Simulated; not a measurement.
**Stretching the linear Ca chain**

Aim: how do moment and conductance of the linear Ca chain follow its length?

Program: an electronic-structure code. Level of theory: DFT PBE, plane waves, PAW; relaxation of a chain's period, in the first sound run; inputs show where later runs differ. Results are calculated unless marked as measured.

## Step 1: Set-up

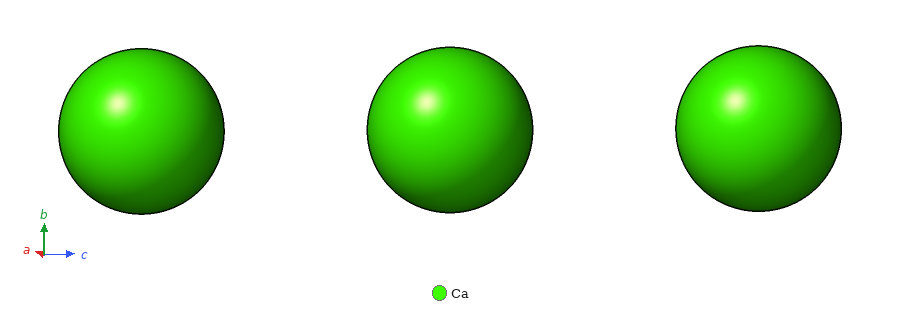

The cell as given, from the side, with the c axis across the page (calcium green). 1×1×2 cells are drawn. Some periodic images of atoms are drawn too.

The cell holds 1 atom: 1 Ca. Its edges and angles: a = 7.500 Å, b = 7.500 Å, c = 3.274 Å, α = 90.0°, β = 90.0°, γ = 90.0°. Vacuum lies along a and b. The structure's axis is c.

## Step 2: Relaxation of atoms and period

Band widths follow the bond lengths, so the chain is relaxed first. The atoms and the third cell vector are free; the box across stays fixed as vacuum. Moments are seeded so that a magnetic state can form if it lies lower. A Fermi-Dirac smearing is set since the result may be a metal. The pressure printed is a third of the stress's trace over the whole box, vacuum included; only the stress along the axis is relaxed.

The input, input.yaml:

```yaml
crystal:
  lattice:
    - [7.5, 0.0, 0.0]
    - [0.0, 7.5, 0.0]
    - [0.0, 0.0, 3.2736]
  atoms:
    - { symbol: Ca, position: [0.5, 0.5, 0.0], spin: 0.5 }
magnetization:
  spin_polarized: true
kpoints:
  mp_grid: { grid: [1, 1, 25] }
scf:
  occupations: { method: fermi_dirac, width: 0.05 }
hamiltonian:
  xc: pbe
relax:
  cell: { fix: [a, b, alpha, beta, gamma] }
  max_steps: 60
```

Started as:

```console
> dft run input.yaml --threads 4 --pin off --max-ram 8192MiB --backend cpu --events-out ev --progress --plain --runs-dir out
```

Numbers of over 12 decimals in the logs are rounded to 6 here.

The program printed:

```text
Engine: dft, aarch64-unknown-linux-gnu
Pseudopotentials: kind: paw
Pseudopotential: Ca, paw, valence charge 10, recommended cutoff 420 eV (normal), Ca.paw
Functional definition: PBE
  parameter kappa = 0.804
  parameter beta = 0.066725
  exchange = pbe_x(kappa = kappa, mu = beta*pi^2/3)
  correlation = pbe_c(beta = beta)
Crystal: 1 atoms, lattice volume = 184.140 Å³
Basis set: ecut = 420 eV, 3643 PW (Γ), exchange–correlation on 108×108×48 points (8 copies of the dense FFT grid, shifted against one another)
Bands: 10, of which v1, the nominal top of the filled ones, is band 5 counted from 1 (4 counted from 0)
Symmetry: 16 space group operations
Space group: P4/mmm (ITA 123), of the structure as read, at distance tolerance 5.7e-5 Å
Magnetic group: BNS 123.339 (UNI 999), of the structure as read, at distance tolerance 5.7e-5 Å
k-points: 13 of 25
Non-local potential: Ca, projectors of the file, l = 0: 3, l = 1: 2, l = 2: 2
PAW form: soft (Blöchl's): semilocal exchange-correlation on the pseudo side does not see the compensation charge
PAW one-centre angular grid: Ca, 110 points (default); XC on 64 Gauss nodes
Initial density: superposition of atomic densities (neutral atoms: chi_scale 0, normalization atom)
Starting moments: Σ|m| = 0.5 μB on 1 of 1 site
Initial wavefunctions: pseudopotential atomic-orbital guess
Functional: x = pbe(κ = 0.804, μ = 0.219515), c = pbe(β = 0.066725)
SCF iter   1: F=—  HF=-1815.356767 eV  |F-HF|=—  |Δ(HF+E_count)|=         —  Δρ=9.14e-3 (↑6.98e-3 ↓9.14e-3)  dr2=7.40e-1  dr2_m=5.55e-2  M=0.466 μB ∫|m|=0.466 μB  β_m=0.30  ethr=3.10e-3  ⟨swp⟩=7.6  Hψ=2242  notcnv=0
preconditioner: auto → LDOS  [metal: Δε(μ)=0.057 eV  Ē_g=2.192 eV  σ=0.050 eV  W_gap=0.27  n_scr=12 (ndim 8)  ℏωp=3.9 eV  f_vac=0.443  D(μ)=3.62/eV (n_scr^D=20)]
spin=Collinear: LDOS preconditioning applied to the charge; magnetization (m = ρ↑ − ρ↓) channel mixes plain (no charge-response kernel on spin).
SCF iter   2: F=—  HF=-1815.308576 eV  |F-HF|=—  |Δ(HF+E_count)|=   4.82e-2  Δρ=7.18e-3 (↑5.51e-3 ↓7.18e-3)  dr2=5.62e-1  dr2_m=2.96e-2  M=0.466 μB ∫|m|=0.466 μB  β_m=0.30  ethr=3.10e-3  ⟨swp⟩=1.6  Hψ=496  notcnv=0
SCF iter   3: F=—  HF=-1815.118107 eV  |F-HF|=—  |Δ(HF+E_count)|=   1.90e-1  Δρ=5.11e-3 (↑5.11e-3 ↓4.51e-3)  dr2=5.84e-2  dr2_m=2.38e-2  M=0.378 μB ∫|m|=0.378 μB  β_m=0.30  ethr=3.10e-3  ⟨swp⟩=3.7  Hψ=544  notcnv=0
SCF iter   4: F=—  HF=-1815.189151 eV  |F-HF|=—  |Δ(HF+E_count)|=   7.10e-2  Δρ=3.07e-3 (↑2.49e-3 ↓3.07e-3)  dr2=4.09e-2  dr2_m=1.02e-2  M=0.433 μB ∫|m|=0.433 μB  β_m=0.30  ethr=5.84e-4  ⟨swp⟩=2.6  Hψ=490  notcnv=0
SCF iter   5: F=—  HF=-1815.194411 eV  |F-HF|=—  |Δ(HF+E_count)|=   5.26e-3  Δρ=2.12e-3 (↑1.93e-3 ↓2.12e-3)  dr2=1.04e-3  dr2_m=6.65e-3  M=0.388 μB ∫|m|=0.388 μB  β_m=0.30  ethr=4.09e-4  ⟨swp⟩=2.7  Hψ=451  notcnv=0
SCF iter   6: F=—  HF=-1815.198157 eV  |F-HF|=—  |Δ(HF+E_count)|=   3.75e-3  Δρ=1.53e-3 (↑1.35e-3 ↓1.53e-3)  dr2=7.61e-4  dr2_m=3.36e-3  M=0.393 μB ∫|m|=0.393 μB  β_m=1.00  ethr=1.04e-5  ⟨swp⟩=2.0  Hψ=328  notcnv=0
SCF iter   7: F=—  HF=-1815.202460 eV  |F-HF|=—  |Δ(HF+E_count)|=   4.30e-3  Δρ=2.78e-4 (↑2.78e-4 ↓2.20e-4)  dr2=1.76e-4  dr2_m=3.77e-5  M=0.401 μB ∫|m|=0.401 μB  β_m=1.00  ethr=7.61e-6  ⟨swp⟩=2.8  Hψ=519  notcnv=0
SCF iter   8: F=—  HF=-1815.202935 eV  |F-HF|=—  |Δ(HF+E_count)|=   4.75e-4  Δρ=1.92e-4 (↑1.92e-4 ↓1.62e-4)  dr2=1.34e-4  dr2_m=1.04e-5  M=0.405 μB ∫|m|=0.407 μB  β_m=1.00  ethr=1.76e-6  ⟨swp⟩=2.5  Hψ=353  notcnv=0
SCF iter   9: F=—  HF=-1815.203202 eV  |F-HF|=—  |Δ(HF+E_count)|=   2.67e-4  Δρ=1.06e-4 (↑8.71e-5 ↓1.06e-4)  dr2=7.72e-5  dr2_m=3.55e-6  M=0.407 μB ∫|m|=0.410 μB  β_m=1.00  ethr=1.34e-6  ⟨swp⟩=2.8  Hψ=401  notcnv=0
SCF iter  10: F=—  HF=-1815.203259 eV  |F-HF|=—  |Δ(HF+E_count)|=   5.67e-5  Δρ=1.18e-4 (↑1.18e-4 ↓5.52e-5)  dr2=6.33e-5  dr2_m=4.20e-6  M=0.412 μB ∫|m|=0.416 μB  β_m=1.00  ethr=7.72e-7  ⟨swp⟩=2.5  Hψ=357  notcnv=0
SCF iter  11: F=—  HF=-1815.203311 eV  |F-HF|=—  |Δ(HF+E_count)|=   5.24e-5  Δρ=7.46e-5 (↑7.46e-5 ↓2.77e-5)  dr2=3.44e-5  dr2_m=1.48e-6  M=0.415 μB ∫|m|=0.419 μB  β_m=1.00  ethr=6.33e-7  ⟨swp⟩=2.0  Hψ=293  notcnv=0
SCF iter  12: F=—  HF=-1815.203326 eV  |F-HF|=—  |Δ(HF+E_count)|=   1.49e-5  Δρ=3.55e-5 (↑3.55e-5 ↓1.03e-5)  dr2=2.87e-6  dr2_m=5.24e-7  M=0.415 μB ∫|m|=0.420 μB  β_m=0.30  ethr=3.44e-7  ⟨swp⟩=2.0  Hψ=313  notcnv=0
Mixer restart at iter 12: flushing history
spin-set hold released at iteration 12 (site moments contracting): the magnetisation degrees of freedom join the quasi-Newton model from the next iteration; the mixer history was flushed
SCF iter  13: F=—  HF=-1815.203331 eV  |F-HF|=—  |Δ(HF+E_count)|=   4.81e-6  Δρ=3.32e-5 (↑3.32e-5 ↓8.81e-6)  dr2=2.69e-6  dr2_m=4.64e-7  M=0.415 μB ∫|m|=0.421 μB  β_m=0.65  ethr=2.87e-8  ⟨swp⟩=1.4  Hψ=273  notcnv=0
SCF iter  14: F=—  HF=-1815.203341 eV  |F-HF|=—  |Δ(HF+E_count)|=   9.91e-6  Δρ=2.33e-5 (↑2.33e-5 ↓6.54e-6)  dr2=2.06e-6  dr2_m=1.98e-7  M=0.416 μB ∫|m|=0.422 μB  β_m=0.82  ethr=2.69e-8  ⟨swp⟩=2.8  Hψ=439  notcnv=0
SCF iter  15: F=—  HF=-1815.203344 eV  |F-HF|=—  |Δ(HF+E_count)|=   3.32e-6  Δρ=1.03e-5 (↑1.03e-5 ↓4.93e-6)  dr2=8.94e-7  dr2_m=2.49e-8  M=0.416 μB ∫|m|=0.423 μB  β_m=0.91  ethr=2.06e-8  ⟨swp⟩=2.5  Hψ=402  notcnv=0
SCF iter  16: F=—  HF=-1815.203344 eV  |F-HF|=—  |Δ(HF+E_count)|=   1.09e-7  Δρ=4.43e-6 (↑4.43e-6 ↓3.52e-6)  dr2=1.05e-7  dr2_m=1.33e-8  M=0.417 μB ∫|m|=0.423 μB  β_m=0.96  ethr=8.94e-9  ⟨swp⟩=2.6  Hψ=430  notcnv=0
SCF iter  17: F=—  HF=-1815.203345 eV  |F-HF|=—  |Δ(HF+E_count)|=   2.43e-7  Δρ=1.25e-6 (↑9.49e-7 ↓1.25e-6)  dr2=5.00e-9  dr2_m=1.05e-9  M=0.416 μB ∫|m|=0.423 μB  β_m=0.98  ethr=1.00e-9  ⟨swp⟩=4.4  Hψ=731  notcnv=0
SCF iter  18: F=—  HF=-1815.203345 eV  |F-HF|=—  |Δ(HF+E_count)|=   1.35e-8  Δρ=5.27e-7 (↑5.27e-7 ↓3.16e-7)  dr2=6.28e-10  dr2_m=1.95e-10  M=0.416 μB ∫|m|=0.423 μB  β_m=0.99  ethr=5.00e-11  ⟨swp⟩=3.7  Hψ=653  notcnv=0
SCF iter  19: F=-1815.203345 eV  HF=-1815.203345 eV  |F-HF|=8.89e-11  |Δ(HF+E_count)|=  7.00e-10  Δρ=1.92e-7 (↑1.92e-7 ↓1.06e-7)  dr2=7.92e-11  dr2_m=2.80e-11  M=0.416 μB ∫|m|=0.423 μB  ethr=6.28e-12  ⟨swp⟩=2.2  Hψ=505  notcnv=0
SCF 1 converged in 19 iterations: F = -1815.203345 eV  dr2 = 7.92e-11
  greatest PAW one-centre occupation: 0.996 electrons in one spin orbital (limit 2), on the Ca atom at site 0 (counted from 0), in its partial waves of l = 0
[...]
relax step   4: F+E_penalty+E_count = -1815.46205782 eV  Δ(F+E_penalty+E_count) = -5.954e-2 eV  max|allowed force component| = 0.000e0 eV/Å  Δτ_max = 0.0000 Å  P = -0.133 GPa  Ω = 209.534 Å³  energy of the carried Pulay correction = -1.980e-4 eV  fix = [a, b, alpha, beta, gamma]  reactions: a -0.580, b -0.580 GPa  (12 SCF iters, dr2 threshold 1.00e-7 eV, accepted)
[...]
relax step   5: F+E_penalty+E_count = -1815.49200121 eV  Δ(F+E_penalty+E_count) = -2.994e-2 eV  max|allowed force component| = 0.000e0 eV/Å  Δτ_max = 0.0000 Å  P = -0.278 GPa  Ω = 218.511 Å³  energy of the carried Pulay correction = -2.610e-4 eV  fix = [a, b, alpha, beta, gamma]  reactions: a -0.577, b -0.577 GPa  (11 SCF iters, dr2 threshold 1.00e-7 eV, accepted)
[...]
relax step   6: F+E_penalty+E_count = -1815.49906589 eV  Δ(F+E_penalty+E_count) = -7.065e-3 eV  max|allowed force component| = 0.000e0 eV/Å  Δτ_max = 0.0000 Å  P = -0.381 GPa  Ω = 225.552 Å³  energy of the carried Pulay correction = -3.080e-4 eV  fix = [a, b, alpha, beta, gamma]  reactions: a -0.575, b -0.575 GPa  (11 SCF iters, dr2 threshold 1.00e-7 eV, accepted)
[...]
relax step   7: F+E_penalty+E_count = -1815.50339293 eV  Δ(F+E_penalty+E_count) = -4.327e-3 eV  max|allowed force component| = 0.000e0 eV/Å  Δτ_max = 0.0000 Å  P = -0.350 GPa  Ω = 225.552 Å³  fix = [a, b, alpha, beta, gamma]  reactions: a -0.570, b -0.570 GPa  stress off target by 8.98e-2 GPa on what of the cell is left free  SCF on the basis re-selected at this cell (its energy is not comparable with the rows above)  (8 SCF iters)
[...]
relax step   8: F+E_penalty+E_count = -1815.50407379 eV  Δ(F+E_penalty+E_count) = -6.809e-4 eV  max|allowed force component| = 0.000e0 eV/Å  Δτ_max = 0.0000 Å  P = -0.372 GPa  Ω = 227.561 Å³  energy of the carried Pulay correction = -1.721e-5 eV  fix = [a, b, alpha, beta, gamma]  reactions: a -0.569, b -0.569 GPa  (9 SCF iters, dr2 threshold 2.01e-8 eV, accepted)
[...]
relax step   9: F+E_penalty+E_count = -1815.50411640 eV  Δ(F+E_penalty+E_count) = -4.261e-5 eV  max|allowed force component| = 0.000e0 eV/Å  Δτ_max = 0.0000 Å  P = -0.378 GPa  Ω = 228.226 Å³  energy of the carried Pulay correction = -2.285e-5 eV  fix = [a, b, alpha, beta, gamma]  reactions: a -0.568, b -0.568 GPa  (8 SCF iters, accepted)
Basis set: ecut = 420 eV, 4461 PW (Γ), exchange–correlation on 108×108×60 points (8 copies of the dense FFT grid, shifted against one another)
iter 1 solved again at ethr=8.01e-6 eV; its pass at ethr=3.10e-3 eV (dr2=8.01e-4 eV) is discarded
SCF iter   1: F=—  HF=-1815.504180 eV  |F-HF|=—  |Δ(HF+E_count)|=         —  Δρ=3.67e-6 (↑3.67e-6 ↓3.67e-6)  dr2=3.03e-8  dr2_m=9.12e-12  M=0.000 μB ∫|m|=0.000 μB  β_m=0.30  ethr=8.01e-6  ⟨swp⟩=2.8  Hψ=2860  notcnv=0
eigensolver tolerance schedule: the retry pair's looser diagonalisation over-reported the residual by 26442.05 of it (diagonalisation noise at an unbounded share of the residual, at the tolerance the schedule requests for it); recorded, not acted on — ethr = c·dr2/N_el stays at c = 1.0e-1
preconditioner: auto → none  [insulator: Δε(μ)=0.292 eV  Ē_g=2.042 eV  σ=0.050 eV  W_gap=0.88  n_scr=10 (ndim 8)  ℏωp=3.5 eV  f_vac=0.403  D(μ)=0.60/eV (n_scr^D=0)  ε∞_Penn≈3.9]
SCF iter   2: F=—  HF=-1815.504134 eV  |F-HF|=—  |Δ(HF+E_count)|=   4.62e-5  Δρ=2.23e-6 (↑2.23e-6 ↓2.23e-6)  dr2=8.40e-9  dr2_m=8.53e-12  M=0.000 μB ∫|m|=0.000 μB  β_m=0.29  ethr=3.03e-10  ⟨swp⟩=3.4  Hψ=588  notcnv=0
SCF iter   3: F=—  HF=-1815.504136 eV  |F-HF|=—  |Δ(HF+E_count)|=   2.14e-6  Δρ=1.65e-6 (↑1.65e-6 ↓1.65e-6)  dr2=4.06e-9  dr2_m=8.27e-12  M=0.000 μB ∫|m|=0.000 μB  β_m=0.65  ethr=8.40e-11  ⟨swp⟩=2.0  Hψ=296  notcnv=0
SCF iter   4: F=—  HF=-1815.504139 eV  |F-HF|=—  |Δ(HF+E_count)|=   2.71e-6  Δρ=1.33e-7 (↑1.33e-7 ↓1.09e-7)  dr2=6.60e-11  dr2_m=6.96e-12  M=0.000 μB ∫|m|=0.000 μB  β_m=0.68  ethr=4.06e-11  ⟨swp⟩=3.0  Hψ=427  notcnv=0
SCF iter   5: F=—  HF=-1815.504139 eV  |F-HF|=—  |Δ(HF+E_count)|=   2.55e-8  Δρ=9.21e-8 (↑9.21e-8 ↓8.17e-8)  dr2=2.97e-11  dr2_m=6.19e-12  M=0.000 μB ∫|m|=0.000 μB  β_m=0.77  ethr=1.00e-12  ⟨swp⟩=6.0  Hψ=917  notcnv=0
SCF iter   6: F=-1815.504139 eV  HF=-1815.504139 eV  |F-HF|=4.30e-11  |Δ(HF+E_count)|=  1.58e-10  Δρ=6.42e-8 (↑6.42e-8 ↓6.17e-8)  dr2=7.25e-12  dr2_m=5.37e-12  M=0.000 μB ∫|m|=0.000 μB  ethr=1.00e-12  ⟨swp⟩=4.0  Hψ=999  notcnv=0
the starting moments were not kept: the SCF closed with an absolute magnetisation of 1.3e-4 μB, where they sum to 0.5 μB in size (1 site). That is at most 0.1 of that sum.
SCF 10 converged in 6 iterations: F = -1815.504139 eV  dr2 = 7.25e-12
relax step  10: F+E_penalty+E_count = -1815.50413868 eV  Δ(F+E_penalty+E_count) = -2.227e-5 eV  max|allowed force component| = 0.000e0 eV/Å  Δτ_max = 0.0000 Å  P = -0.378 GPa  Ω = 228.226 Å³  fix = [a, b, alpha, beta, gamma]  reactions: a -0.568, b -0.568 GPa  stress off target by 1.03e-3 GPa on what of the cell is left free  SCF on the basis re-selected at this cell (its energy is not comparable with the rows above)  (6 SCF iters)
basis re-selected at this cell: Δ(F+E_penalty+E_count) = -2.227e-5 eV, ΔP = +0.000 GPa vs the last step (what re-selecting the basis moved, of the pressure what is left beyond the Pulay correction that the steps carried, after the strain that the cell walked since its last selection, with what the two solves' SCF thresholds leave and, on support functions, any second-order correction that the steps lacked; it is no measure of the basis error at this ecutwfc). The dense FFT grid was sized anew with the basis: this SCF ran on 54×54×30 points, the steps before it on 54×54×27, so part of this shift can come from that change (see relax.cell in the input reference). [rest of the remark cut]
SCF converged after 6 iterations
Magnetization: 0.0000 μB (5.0000 up, 5.0000 down)
Absolute magnetization: 0.0001 μB (∫|ρ↑−ρ↓|, with the PAW one-centre terms)
Spin contamination: 0.0000 ħ² per cell (⟨S²⟩ above its minimum at these occupations)
Per-site moments (μB) at R_I (Å): [(4.595415133159921e-6, 1.673655)]
Free energy (F): -1815.504139 eV
Harris-Foulkes:  -1815.504139 eV  (|F-HF|=4.30e-11)
Internal energy: -1815.497132 eV  (E = F + TS)
E sigma→0 (E₀):  -1815.500635 eV
Entropy (-TS):   -0.007007 eV (-7.007 meV/atom)
Fermi energy:    -0.869392 eV
--- Per-component energies (eV) ---
  E_band       = -251.570788
  E_kinetic    = 270.858535
  E_local      = -1385.002662  (includes V_loc(G=0)·N_el)
  E_nonlocal   = 63.558396
  E_hartree    = 514.615389
  E_xc         = -133.286269
  E_vxc        = -165.884814  (∫ρ·V_xc dr)
  E_paw        = -858.036532  (= ΣΔE_a)
  E_vpaw       = -64.331032  (= ΣTr[D̂ρ^β])
  E_aug_tail   = -0.000006  (compensation charges beyond the density's cutoff)
  E_ewald      = -288.203983
  E_smearing   = -0.007007  (= −TS)
  E_closure    = -0.000000  (closes the sum)
  Σ components = -1815.504139   (vs F -1815.504139, Δ=0.00e0)
--- Forces (eV/Å), atoms counted from 1 ---
  atom   1  Ca     0.00000000     0.00000000     0.00000000
  max |Σ_I F_I| component: 3.16e-29 eV/Å
--- Stress (GPa, compression-positive) ---
       -0.568029       0.000000       0.000000
        0.000000      -0.568029       0.000000
        0.000000       0.000000       0.001028
  P = ⅓ Tr σ = -0.3783 GPa (-3.783 kbar)
--- Relaxed structure (8 steps of the walk, 8 accepted, 2 SCFs on fresh bases) ---
  F+E_penalty+E_count = -1815.50413868 eV   max|allowed force component| = 0.000e0 eV/Å   (the final SCF, on the basis selected at the relaxed cell)
  cell:  # Å, volume = 228.2256 Å³
    - [7.5, 0.0, 0.0]
    - [0.0, 7.5, 0.0]
    - [0.0, 0.0, 4.057345]
  atoms:
    - { symbol: Ca, position: [0.5, 0.5, 0.0] }
```

Elapsed: 13 s, on 4 threads of Arm Neoverse V2, shared host; peak memory 0.42 GiB; 48 s of CPU time.

Relaxation path:

```csv
step,energy less that of the first step (eV),largest force component (eV/Å),pressure (GPa),volume (Å³)
1,0.0000,0.0000,0.46,184.14
2,-0.1043,0.0000,0.28,191.58
3,-0.1992,0.0000,0.08,200.56
4,-0.2587,0.0000,-0.13,209.53
5,-0.2887,0.0000,-0.28,218.51
6,-0.2957,0.0000,-0.38,225.55
7*,-0.3000,0.0000,-0.35,225.55
8,-0.3007,0.0000,-0.37,227.56
9,-0.3008,0.0000,-0.38,228.23
10*,-0.3008,0.0000,-0.38,228.23
```

Relaxation steps marked * repeat the geometry before them on a plane-wave basis chosen anew for their cell, so energy and pressure can jump there.

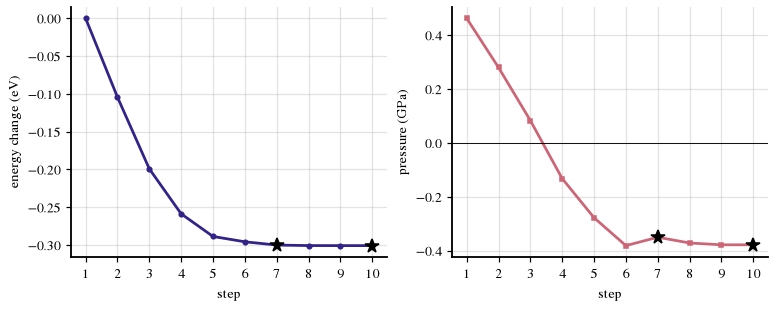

Energy and pressure along the relaxation. Stars mark steps on a basis chosen anew.

```csv
cell as run,before,after,change
c (Å),3.274,4.057,+23.9 %
```

The relaxed structure:

```cif
data_structure
_symmetry_space_group_name_H-M 'P 1'
_symmetry_Int_Tables_number 1
_cell_length_a 7.5000
_cell_length_b 7.5000
_cell_length_c 4.0573
_cell_angle_alpha 90.000
_cell_angle_beta 90.000
_cell_angle_gamma 90.000
_cell_volume 228.23
loop_
_atom_site_label
_atom_site_type_symbol
_atom_site_fract_x
_atom_site_fract_y
_atom_site_fract_z
_atom_site_occupancy
Ca1 Ca 0.50000 0.50000 0.00000 1
```

Numbers from this step:

| Property | Result |
| --- | --- |
| energy at zero smearing | -1815.5006 eV |
| cell length along the wire | 4.057 Å |

The cell's length comes to 4.057 Å with no moment. That is +24 % against the start, more than a small adjustment.

The cell grew by 23.9 % in its periodic edges.

(Continued in part 2 of 3.)

[Logs are printed without paths, hosts, clocks, repeated set-up lines and the standing remarks that a program may print on its own settings, such as how far it seeks lower states.]

[Hosts, paths, dates, database ids (printed as entryN), source tags and the programs' standing remarks are cut or masked in the printed files.]
